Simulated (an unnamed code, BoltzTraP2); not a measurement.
**Strain and the band edges of KNaF2 (invented, alpha-NaFeO2 type)**

Aim: how do the band edges of KNaF2 (invented, alpha-NaFeO2 type) move and split under small strains? The cell was relaxed beforehand at this level; its volume lies 5.0 % under that of the starting entry.

Program: the unnamed code. Level of theory: DFT PBEsol, scalar-relativistic, plane waves, PAW. Results are calculated unless marked as measured.

## (1) Set-up

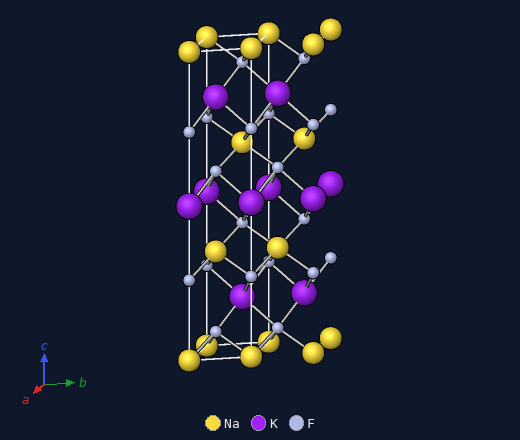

Start, viewed slightly off an axis; sodium yellow, potassium purple, fluorine light blue. 1×2×1 cells are drawn. This picture shows the conventional cell, with its axes. Bonds to atoms that aren't drawn are left out. Some periodic images of atoms are drawn too.

## (2) Tighter thresholds

The runs that follow take small differences, which need a base closer to rest than an ordinary relaxation gives.

Contents of input.yaml:

```yaml
crystal:
  lattice:
    - [1.7494710537, 1.0100575838, 5.8031572922]
    - [-1.7494710537, 1.0100575838, 5.8031572922]
    - [0.0, -2.0201151676, 5.8031572922]
  atoms:
    - { symbol: Na, position: [1.0, 0.0, 0.0] }
    - { symbol: K, position: [0.5, 0.5, 0.5] }
    - { symbol: F, position: [0.2600452023, 0.2600452023, 0.2600452023] }
    - { symbol: F, position: [0.7399547977, 0.7399547977, 0.7399547977] }
kpoints:
  mp_grid: { grid: [9, 9, 9] }
hamiltonian:
  xc: pbesol
scf:
  occupations: { method: fixed }
output:
  forces: true
  stress: true
  eigenvalues: true
relax:
  adjacent_minimum: "off"
  f_tol: 0.001
  max_steps: 60
  cell: { stress_tol: 0.01 }
```

Run with:

```console
> dft run input.yaml --threads 2 --pin off --max-ram 5120MiB --backend cpu --events-out ev --progress --plain --runs-dir out
```

Numbers of over 12 decimals in the logs are rounded to 6 here.

The program printed:

```text
[...]
cell:  # Å, volume = 61.5088 Å³
    - [1.749234, 1.009921, 5.802972]
    - [-1.749234, 1.009921, 5.802972]
    - [0, -2.019842, 5.802972]
  atoms:
    - { symbol: Na, position: [1.0, 0.0, 1.1102230246251565e-16] }
    - { symbol: K, position: [0.5, 0.5, 0.500000] }
    - { symbol: F, position: [0.260006, 0.260006, 0.260006] }
    - { symbol: F, position: [0.739994, 0.739994, 0.739994] }
[key lines of the parts left out:]
SCF converged after 6 iterations
Free energy (F): -4597.898100 eV
Fermi energy:    1.433618 eV
P = ⅓ Tr σ = -0.0010 GPa (-0.010 kbar)
```

Wall time 9.4 s (2 threads of Arm Neoverse V2, shared host); peak memory 0.38 GiB.

Little changed from the start: no atom moved by 0.005 Å and no cell edge by 0.1 %.

Numbers from this step:

| Property | Result |
| --- | --- |
| free energy | -4597.8981 eV |
| pressure | -0.001028 GPa |
| energy per atom | -1149.4745 eV |
| volume per atom | 15.38 Å³ |
| VBM k | 0, 0, 0 |
| CBM k | 0, 0, 0 |
| gap on the ground-state mesh | 6.084 eV |
| direct gap on the ground-state mesh | 6.084 eV |

## (3) Effective masses

Central differences along 13 directions give the curvature at each extremum. Two step lengths are used, which the caption names.

Contents of input.yaml:

```yaml
crystal:
  lattice:
    - [1.749234452, 1.0099209817, 5.8029721076]
    - [-1.749234452, 1.0099209817, 5.8029721076]
    - [0.0, -2.0198419634, 5.8029721076]
  atoms:
    - { symbol: Na, position: [1.0, 0.0, 0.0] }
    - { symbol: K, position: [0.5, 0.5, 0.5] }
    - { symbol: F, position: [0.2600061234, 0.2600061234, 0.2600061234] }
    - { symbol: F, position: [0.7399938766, 0.7399938766, 0.7399938766] }
kpoints:
  mp_grid: { grid: [9, 9, 9] }
hamiltonian:
  xc: pbesol
scf:
  occupations: { method: gaussian, width: 0.01 }
  n_extra_bands: 10
output:
  eigenvalues: true
  eigenstates:
    kpoints:
      - [0.0, 0.0, 0.0]
      - [0.002227194, -0.002227194, 0.0]
      - [0.001285871, 0.001285871, -0.002571743]
      - [0.007388574, 0.007388574, 0.007388574]
      - [0.002484113, -0.000665616, -0.001818497]
      - [0.000665616, -0.002484113, 0.001818497]
      - [0.006799375, 0.003649646, 0.00522451]
      - [-0.003649646, -0.006799375, -0.00522451]
      [... 151 more points cut here ...]
checkpoint:
  read: start.run
  write: ck
  compress: false
  write_wavefunctions: false
  write_every: 100000
```

The program printed:

```text
Warning: checkpoint.read: basis.xc_grid differs: saved 2, current 1 (points along each axis for each point of the dense box; where the key is left out runs that use forces, runs that use the stress, dielectric runs by a finite field, finite-displacement phonons, runs of phonons.displacement_patterns under a GGA or a meta-GGA, phonons by method: dfpt, dielectric runs by the response, runs on support functions, runs on [...]
[...]
--- Band table (eV; the first three rows and the last of 85) ---
  k-point 0: bands = [... 12 lower, 1.0712, 1.3824, 1.3824, 1.4337, 7.5181, 10.6888, 11.8968, 12.8509, ... 6 higher]
  k-point 1: bands = [... 12 lower, 1.0629, 1.2298, 1.3647, 1.3944, 7.8892, 10.8337, 11.6915, 12.9220, ... 6 higher]
  k-point 2: bands = [... 12 lower, 0.9830, 1.0346, 1.3018, 1.3265, 8.8275, 10.8195, 11.7221, 13.0841, ... 6 higher]
  k-point 84: bands = [... 12 lower, 1.1854, 1.2331, 1.2393, 1.2419, 9.2342, 9.4863, 11.4091, 12.4514, ... 6 higher]
[key lines of the parts left out:]
SCF converged after 3 iterations
Free energy (F): -4597.898239 eV
Fermi energy:    4.475912 eV
```

Elapsed: 5.8 s, on 2 threads; peak memory 0.37 GiB; 11 s of CPU time.

This step gave:

```
free energy                     : -4597.8982 eV
energy per atom                 : -1149.4746 eV
gap                             : 6.084 eV
least direct gap at the extrema : 6.084 eV
```

Principal masses from central differences at 0.008 and 0.03 1/Å; none where several bands meet, where no mass tensor could be fitted or where the gap at the point is too small for a parabola. Band extrema:

| band | point | k1 | k2 | k3 | valleys in the zone | degeneracy | E - E_VBM (eV) | direct gap there (eV) | m1 (m_e) | m2 (m_e) | m3 (m_e) | DOS mass of one valley (m_e) | conductivity mass (m_e) | non-parabolicity (1/eV) |
| --- | --- | --- | --- | --- | --- | --- | --- | --- | --- | --- | --- | --- | --- | --- |
| conduction | Γ | 0 | 0 | 0 | 1 | 1 | 6.084 | 6.084 | 0.534 | 0.534 | 0.559 | 0.542 | 0.542 | - |
| valence | Γ | 0 | 0 | 0 | 1 | 1 | 0 | 6.084 | 1.26 | 4.84 | 4.84 | 3.09 | 2.49 | - |
| valence | (0.24,0.36,0.61) | 0.2411 | 0.3552 | -0.39 | 12 | 1 | -0.1002 | 9.085 | 2.23 | 9.19 | 16.3 | 6.93 | 4.84 | - |

The refined gap is 6.084 eV, within a few meV of the value on the ground-state mesh.

## (4) Strained cell: uniform, +0.5 %

Uniform scaling of the cell gives the volume potentials and the stiffness against it.

The cell differs from the one that the last finished run ended in (a 6.144 → 6.175 Å, b 6.144 → 6.175 Å, c 6.144 → 6.175 Å).

Contents of input.yaml:

```yaml
crystal:
  lattice:
    - [1.7579806242, 1.0149705866, 5.8319869681]
    - [-1.7579806242, 1.0149705866, 5.8319869681]
    - [0.0, -2.0299411732, 5.8319869681]
  atoms:
    - { symbol: Na, position: [1.0, 0.0, 0.0] }
    - { symbol: K, position: [0.5, 0.5, 0.5] }
    - { symbol: F, position: [0.2600061234, 0.2600061234, 0.2600061234] }
    - { symbol: F, position: [0.7399938766, 0.7399938766, 0.7399938766] }
kpoints:
  mp_grid: { grid: [6, 6, 6] }
hamiltonian:
  xc: pbesol
scf:
  occupations: { method: gaussian, width: 0.01 }
  n_extra_bands: 7
output:
  forces: true
  stress: true
  eigenvalues: true
  eigenstates: { kpoints: [[0.0, 0.0, 0.0], [0.0, 0.0, 0.0]] }
  write_potential: true
  volumetric_format: npy
relax:
  adjacent_minimum: "off"
  f_tol: 0.002
  max_steps: 30
```

The program printed:

```text
[...]
--- Relaxed structure (3 steps of the walk, 3 accepted, 0 SCFs on fresh bases) ---
  F+E_penalty+E_count = -4597.89643342 eV   max|allowed force component| = 5.330e-4 eV/Å
  atoms:
    - { symbol: Na, position: [1.0, 0.0, 5.551115123125783e-17] }
    - { symbol: K, position: [0.5, 0.5, 0.5] }
    - { symbol: F, position: [0.259828, 0.259828, 0.259828] }
    - { symbol: F, position: [0.740172, 0.740172, 0.740172] }
[key lines of the parts left out:]
SCF converged after 2 iterations
Free energy (F): -4597.896433 eV
Fermi energy:    4.326826 eV
P = ⅓ Tr σ = -0.5596 GPa (-5.596 kbar)
```

The job ended after 4 s (2 threads; peak memory 0.34 GiB; 7.6 s of CPU time).

No atom moved by 0.005 Å in the relaxation.

From the run's Fermi level; bands 1 to 16 are filled. Levels at the listed points:

| k1 | k2 | k3 | band 14 (eV) | band 15 (eV) | band 16 (eV) | band 17 (eV) | band 18 (eV) | band 19 (eV) |
| --- | --- | --- | --- | --- | --- | --- | --- | --- |
| 0 | 0 | 0 | -3.054 | -3.054 | -3.006 | 3.006 | 6.208 | 7.364 |
| 0 | 0 | 0 | -3.054 | -3.054 | -3.006 | 3.006 | 6.208 | 7.364 |

The pressure is -0.56 GPa.

## (5) Strained cell: uniform, -0.5 %

The opposite sign, so that central differences cancel the even orders.

The cell differs from the one that the last finished run ended in (a 6.175 → 6.114 Å, b 6.175 → 6.114 Å, c 6.175 → 6.114 Å).

Edit input.yaml of step 4 so:

```diff
@@ -2,5 +2,5 @@
   lattice:
-    - [1.7579806242, 1.0149705866, 5.8319869681]
-    - [-1.7579806242, 1.0149705866, 5.8319869681]
-    - [0.0, -2.0299411732, 5.8319869681]
+    - [1.7404882797, 1.0048713768, 5.773957247]
+    - [-1.7404882797, 1.0048713768, 5.773957247]
+    - [0.0, -2.0097427536, 5.773957247]
   atoms:
```

The program printed:

```text
[...]
Crystal: 4 atoms, lattice volume = 60.591 Å³
Basis set: ecut = 420 eV, 1207 PW (Γ), FFT grids on a1−a2, a2, −a2+a3, exchange–correlation on 48×90×48 points (8 copies of the dense FFT grid, shifted against one another)
Bands: 23, of which v1, the nominal top of the filled ones, is band 16 counted from 1 (15 counted from 0)
Symmetry: 12 space group operations
[...]
--- Relaxed structure (3 steps of the walk, 3 accepted, 0 SCFs on fresh bases) ---
  F+E_penalty+E_count = -4597.89651822 eV   max|allowed force component| = 1.374e-3 eV/Å
  atoms:
    - { symbol: Na, position: [1.0, -5.551115123125783e-17, 0.0] }
    - { symbol: K, position: [0.5, 0.5, 0.5] }
    - { symbol: F, position: [0.260174, 0.260174, 0.260174] }
    - { symbol: F, position: [0.739826, 0.739826, 0.739826] }
[key lines of the parts left out:]
SCF converged after 3 iterations
Free energy (F): -4597.896518 eV
Fermi energy:    4.628455 eV
P = ⅓ Tr σ = 0.6039 GPa (6.039 kbar)
```

The job ended after 3.5 s (2 threads; peak memory 0.34 GiB).

Hardly anything moved in the relaxation; the energy changed by under 0.2 meV an atom.

From the run's Fermi level; bands 1 to 16 are filled. Levels at the listed points:

| k1 | k2 | k3 | band 14 (eV) | band 15 (eV) | band 16 (eV) | band 17 (eV) | band 18 (eV) | band 19 (eV) |
| --- | --- | --- | --- | --- | --- | --- | --- | --- |
| 0 | 0 | 0 | -3.134 | -3.134 | -3.079 | 3.079 | 6.217 | 7.478 |
| 0 | 0 | 0 | -3.134 | -3.134 | -3.079 | 3.079 | 6.217 | 7.478 |

The pressure is 0.60 GPa.

## (6) Strained cell: along x, +0.5 %

A stretch along x gives the potentials and stresses for that axis.

Edit input.yaml of step 5 so:

```diff
@@ -2,5 +2,5 @@
   lattice:
-    - [1.7404882797, 1.0048713768, 5.773957247]
-    - [-1.7404882797, 1.0048713768, 5.773957247]
-    - [0.0, -2.0097427536, 5.773957247]
+    - [1.7579806242, 1.0099209817, 5.8029721076]
+    - [-1.7579806242, 1.0099209817, 5.8029721076]
+    - [0.0, -2.0198419634, 5.8029721076]
   atoms:
```

The program printed:

```text
[...]
Crystal: 4 atoms, lattice volume = 61.816 Å³
Basis set: ecut = 420 eV, 1217 PW (Γ), FFT grids on a1−a2, a2, −a2+a3, exchange–correlation on 48×90×48 points (8 copies of the dense FFT grid, shifted against one another)
Bands: 23, of which v1, the nominal top of the filled ones, is band 16 counted from 1 (15 counted from 0)
Symmetry: 4 space group operations
[...]
--- Relaxed structure (3 steps of the walk, 3 accepted, 0 SCFs on fresh bases) ---
  F+E_penalty+E_count = -4597.89772558 eV   max|allowed force component| = 6.670e-4 eV/Å
  atoms:
    - { symbol: Na, position: [1.0, 0.0, 5.551115123125783e-17] }
    - { symbol: K, position: [0.500000, 0.500000, 0.500000] }
    - { symbol: F, position: [0.259549, 0.259549, 0.260750] }
    - { symbol: F, position: [0.740451, 0.740451, 0.739250] }
[key lines of the parts left out:]
SCF converged after 5 iterations
Free energy (F): -4597.897726 eV
Fermi energy:    4.426739 eV
P = ⅓ Tr σ = -0.1858 GPa (-1.858 kbar)
```

The job ended after 7.7 s (2 threads; peak memory 0.37 GiB; 15 s of CPU time).

Hardly anything moved in the relaxation; the energy changed by under 0.2 meV an atom.

From the run's Fermi level; bands 1 to 16 are filled. Levels at the listed points:

| k1 | k2 | k3 | band 14 (eV) | band 15 (eV) | band 16 (eV) | band 17 (eV) | band 18 (eV) | band 19 (eV) |
| --- | --- | --- | --- | --- | --- | --- | --- | --- |
| 0 | 0 | 0 | -3.086 | -3.081 | -3.029 | 3.029 | 6.223 | 7.405 |
| 0 | 0 | 0 | -3.086 | -3.081 | -3.029 | 3.029 | 6.223 | 7.405 |

## (7) Strained cell: along x, -0.5 %

The opposite sign, so that central differences cancel the even orders.

Edit input.yaml of step 6 so:

```diff
@@ -2,4 +2,4 @@
   lattice:
-    - [1.7579806242, 1.0099209817, 5.8029721076]
-    - [-1.7579806242, 1.0099209817, 5.8029721076]
+    - [1.7404882797, 1.0099209817, 5.8029721076]
+    - [-1.7404882797, 1.0099209817, 5.8029721076]
     - [0.0, -2.0198419634, 5.8029721076]
```

The program printed:

```text
[...]
Crystal: 4 atoms, lattice volume = 61.201 Å³
Basis set: ecut = 420 eV, 1209 PW (Γ), FFT grids on a1−a2, a2, −a2+a3, exchange–correlation on 48×90×48 points (8 copies of the dense FFT grid, shifted against one another)
Bands: 23, of which v1, the nominal top of the filled ones, is band 16 counted from 1 (15 counted from 0)
Symmetry: 4 space group operations
[...]
--- Relaxed structure (3 steps of the walk, 3 accepted, 0 SCFs on fresh bases) ---
  F+E_penalty+E_count = -4597.89771609 eV   max|allowed force component| = 6.327e-4 eV/Å
  atoms:
    - { symbol: Na, position: [1.0, 1.1102230246251565e-16, 5.551115123125783e-17] }
    - { symbol: K, position: [0.500000, 0.500000, 0.500000] }
    - { symbol: F, position: [0.260451, 0.260451, 0.259276] }
    - { symbol: F, position: [0.739549, 0.739549, 0.740724] }
[key lines of the parts left out:]
SCF converged after 5 iterations
Free energy (F): -4597.897716 eV
Fermi energy:    4.525298 eV
P = ⅓ Tr σ = 0.1901 GPa (1.901 kbar)
```

Elapsed: 7.1 s, on 2 threads; peak memory 0.37 GiB; 14 s of CPU time.

Hardly anything moved in the relaxation; the energy changed by under 0.2 meV an atom.

From the run's Fermi level; bands 1 to 16 are filled. Levels at the listed points:

| k1 | k2 | k3 | band 14 (eV) | band 15 (eV) | band 16 (eV) | band 17 (eV) | band 18 (eV) | band 19 (eV) |
| --- | --- | --- | --- | --- | --- | --- | --- | --- |
| 0 | 0 | 0 | -3.106 | -3.101 | -3.055 | 3.055 | 6.203 | 7.436 |
| 0 | 0 | 0 | -3.106 | -3.101 | -3.055 | 3.055 | 6.203 | 7.436 |

(Continued in part 2 of 2.)

[Launcher and loader lines and one remark on files are left out of these logs.]

[Logs are printed without paths, hosts, clocks, repeated set-up lines and the standing remarks that a program may print on its own settings, such as how far it seeks lower states.]

[Hosts, paths, dates, database ids (printed as entryN), source tags and the programs' standing remarks are cut or masked in the printed files.]
